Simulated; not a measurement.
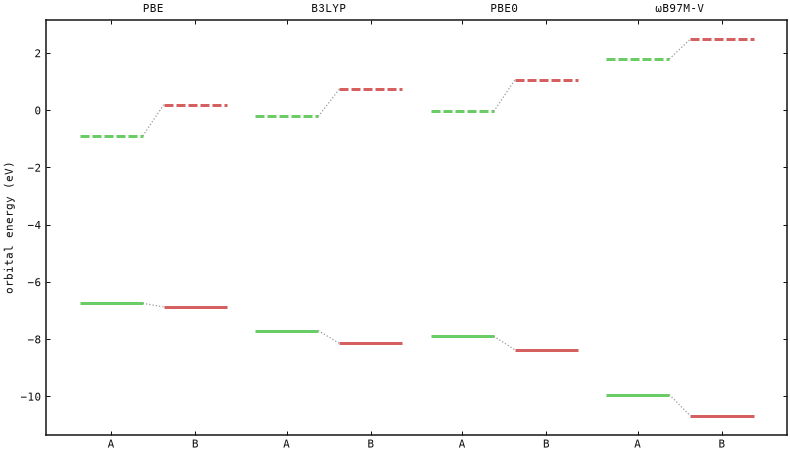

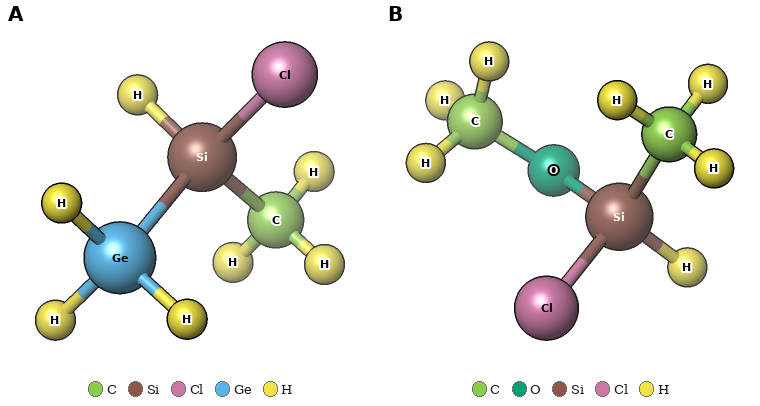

One change: A, CH₇ClGeSi (SMILES C[Si@H](Cl)[GeH3]), becomes B, C₂H₇ClOSi (SMILES CO[Si@@H](C)Cl). GeH₃ on Si is replaced by CH₃O (bound through O). HOMO (solid) and LUMO (dashed) computed in def2-TZVPP at PBE0-D4/def2-TZVP geometries, both minima by their frequencies, gas phase. Empty levels above zero depend strongly on the basis.

Question: What does the change do to HOMO and LUMO?

Answer: PBE: the HOMO falls by 0.13 eV, the LUMO rises by 1.10 eV, and the separation goes from 5.85 to 7.07 eV. B3LYP: the HOMO falls by 0.45 eV, the LUMO rises by 0.95 eV, and the separation goes from 7.48 to 8.88 eV. PBE0: the HOMO falls by 0.48 eV, the LUMO rises by 1.10 eV, and the separation goes from 7.85 to 9.43 eV. ωB97M-V: the HOMO falls by 0.74 eV, the LUMO rises by 0.70 eV, and the separation goes from 11.73 to 13.16 eV.

Question: Do the functionals agree on the effect?

Answer: They agree on the direction for both levels; the HOMO shift lies between −0.74 and −0.13 eV and the LUMO shift between 0.70 and 1.10 eV, while the separations themselves differ by up to 6.1 eV between functionals.

Note: one conformer of each flexible molecule.
